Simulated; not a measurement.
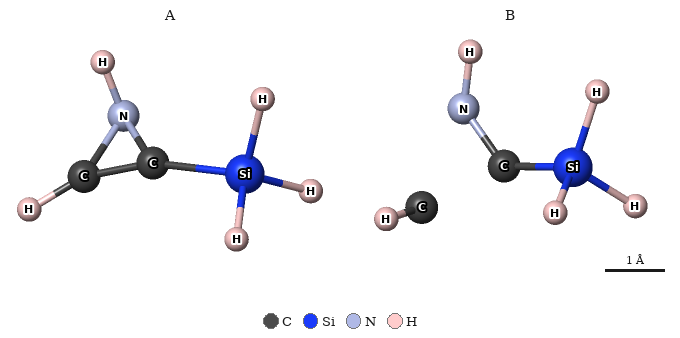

Two geometries of C$_{2}$H$_{5}$NSi, drawn at one scale. One is the start of a relaxation, the other its converged end. The picture is a ball-and-stick view, seen at a tilt.

The calculation used an electronic-structure code, RKS PBE-D4/def2-SVP. (force threshold 0.03 eV/Å; at most 250 steps)

> Which geometry has the lower energy?

Structure A is the relaxed one. The energy falls by 140.2 kcal/mol in 22 accepted moves (23 points after the start). Largest force component: 18 eV/Å at the start, 0.0054 eV/Å at the end. The line search rejected the trial step at point 14 of the run, counted from 0. The largest move after the best rigid fit is that of a C atom, 0.90 Å. By element the largest moves are C 0.90 Å, H 0.83 Å, N 0.74 Å, Si 0.31 Å. Among the contacts that change: N–Si 2.481 → 3.197 Å, C–C 1.912 → 1.303 Å, C–N 1.961 → 1.459 Å, C–Si 1.471 → 1.841 Å. New bonds form: C–C (1.91 → 1.30 Å), C–N (1.96 → 1.46 Å). Among the angles between lasting bonds that change: C–N–H 126.5° → 106.6°, Si–C–N 129.5° → 136.8°, H–Si–H 106.2° → 110.1°. Among other motions, torsion angles change about C–N by about 85°, C–Si by about 75°.

The run behind this (9 atoms in its input) took 37 s (wall time) on 2 threads of Arm Neoverse V1. Launch command: `dft run in.yaml --threads 2 --pin off --events-out ev --progress --plain --max-ram 4352MiB`. The host was shared with other jobs. The program was a development build.
